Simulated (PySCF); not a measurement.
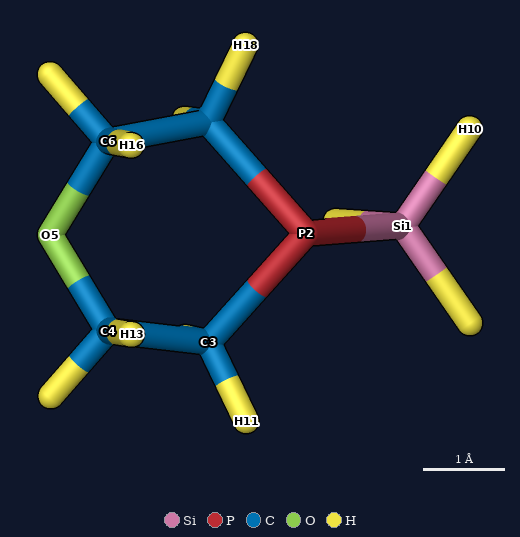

Fig. 1: The structure (stick view, seen at a tilt; atoms are numbered from 1 in the order of the input). Bond lengths as drawn: C–C 1.53 Å, C–H 1.09 to 1.10 Å, C–O 1.41 Å, C–P 1.87 Å, H–Si 1.46 to 1.47 Å and P–Si 2.24 Å.

## NMR shielding calculation, with input and output: C$_{4}$H$_{11}$OPSi

- system: C$_{4}$H$_{11}$OPSi, SMILES [SiH3]P1CCOCC1
- method: GIAO PBE0/def2-SVPD NMR shielding, non-relativistic, gas phase (PySCF 2.14.0)

The geometry comes from this level: GFN2-xTB. It belongs to a series of runs on one base structure; here: PBE0/def2-SVPD; aux def2-qzvpp-jkfit. Figures and captions count atoms from 1; the log counts them from 0 in places.

Input:
```
{"job": {"kind": "nmr", "xc": "PBE0", "basis": "def2-SVPD", "pop": false, "scf": {"aux": "def2-qzvpp-jkfit"}}, "charge": 0, "multiplicity": 1}
Si     2.605415     0.773275    -0.194936
P      0.774514     0.234224     0.978205
C      0.280563    -1.340241     0.107196
C     -1.211694    -1.584006     0.334812
O     -2.028504    -0.603605    -0.257530
C     -1.880748     0.668388     0.325193
C     -0.496849     1.276930     0.096079
H      2.411163     0.709788    -1.648257
H      3.655938    -0.168667     0.185235
H      2.970598     2.138597     0.176573
H      0.855255    -2.170518     0.522670
H      0.477746    -1.271726    -0.965797
H     -1.413867    -1.635458     1.417197
H     -1.515743    -2.527902    -0.126469
H     -2.649956     1.289306    -0.142693
H     -2.080814     0.609699     1.407519
H     -0.291967     1.318610    -0.976806
H     -0.469811     2.289622     0.503500
```

The first line tells a small driver script what to run in PySCF; the rest is the geometry in Å.

Hardware: 1 CPU thread, shared host.

Launched with:
```bash
OMP_NUM_THREADS=1 python <driver script> task.json out
```

The program's output:
```
final grid: 138984 points
cycle   1  E = -864.1736843637  dE =  6.497e-01  |g| = 5.204e-01  |ddm| = 5.591e+00
cycle   2  E = -864.1138414088  dE =  5.984e-02  |g| = 7.675e-01  |ddm| = 1.558e+00
cycle   3  E = -864.2302576976  dE = -1.164e-01  |g| = 7.133e-02  |ddm| = 8.974e-01
cycle   4  E = -864.2311373515  dE = -8.797e-04  |g| = 2.927e-02  |ddm| = 1.388e-01
cycle   5  E = -864.2313368438  dE = -1.995e-04  |g| = 8.939e-03  |ddm| = 5.418e-02
cycle   6  E = -864.2313563263  dE = -1.948e-05  |g| = 2.027e-03  |ddm| = 1.946e-02
cycle   7  E = -864.2313574790  dE = -1.153e-06  |g| = 4.378e-04  |ddm| = 4.022e-03
cycle   8  E = -864.2313575282  dE = -4.913e-08  |g| = 8.712e-05  |ddm| = 9.119e-04
cycle   9  E = -864.2313575303  dE = -2.143e-09  |g| = 2.022e-05  |ddm| = 2.727e-04
cycle  10  E = -864.2313575304  dE = -1.296e-10  |g| = 5.990e-06  |ddm| = 6.789e-05
converged SCF energy = -864.2313575304

GIAO shielding tensors (ppm)
atom      isotropic    diamagn.    paramagn.     s11        s22        s33       span
  0 Si     465.952     874.147    -408.195    419.323    471.368    507.163     87.841
  1 P      528.612     961.634    -433.022    489.591    525.072    571.174     81.584
  2 C      170.388     243.280     -72.892    158.817    172.179    180.168     21.350
  3 C      126.853     240.407    -113.553    103.947    114.135    162.479     58.531
  4 O      296.019     373.895     -77.876    252.382    296.908    338.768     86.386
  5 C      126.856     240.392    -113.536    103.948    114.144    162.477     58.530
  6 C      170.390     243.261     -72.871    158.834    172.166    180.170     21.336
  7 H       27.862      30.666      -2.804     24.560     26.200     32.825      8.265
  8 H       27.772      30.108      -2.336     24.385     25.439     33.491      9.106
  9 H       27.771      30.108      -2.337     24.383     25.438     33.491      9.108
 10 H       30.392      33.792      -3.400     25.991     27.954     37.231     11.240
 11 H       29.832      29.630       0.203     25.026     29.544     34.927      9.901
 12 H       28.120      26.063       2.057     23.519     27.630     33.211      9.692
 13 H       27.483      29.770      -2.286     22.455     26.934     33.061     10.606
 14 H       27.484      29.776      -2.292     22.456     26.934     33.062     10.606
 15 H       28.121      26.066       2.056     23.521     27.632     33.212      9.691
 16 H       29.834      29.625       0.208     25.028     29.545     34.928      9.900
 17 H       30.392      33.793      -3.401     25.990     27.954     37.231     11.240
```

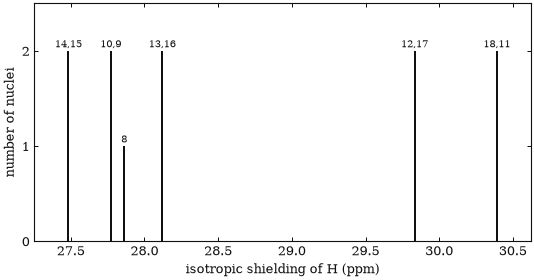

Fig. 2: Isotropic shieldings of the hydrogen nuclei in this fixed geometry, labelled by atom number; shielding grows to the right, so chemical shift grows to the left. The least shielded is H14 (27.5 ppm), the most shielded H11 (30.4 ppm).

Summary:

```tsv
quantity	value
outcome	converged
total energy	−864.231358 hartree
HOMO	−6.72 eV
LUMO	0.22 eV
dipole moment	0.29 D
isotropic shielding, Si	466.0 ppm
isotropic shielding, P	528.6 ppm
isotropic shielding, C	126.9 to 170.4 ppm
isotropic shielding, O	296.0 ppm
isotropic shielding, H	27.5 to 30.4 ppm
wall time	27 s
peak memory	0.89 GiB
```

Remarks:

Settings chosen away from the usual ones: PBE0/def2-SVPD; aux def2-qzvpp-jkfit.

Hardware used: one thread of Intel Xeon 6975P-C. The machine was shared with other jobs.
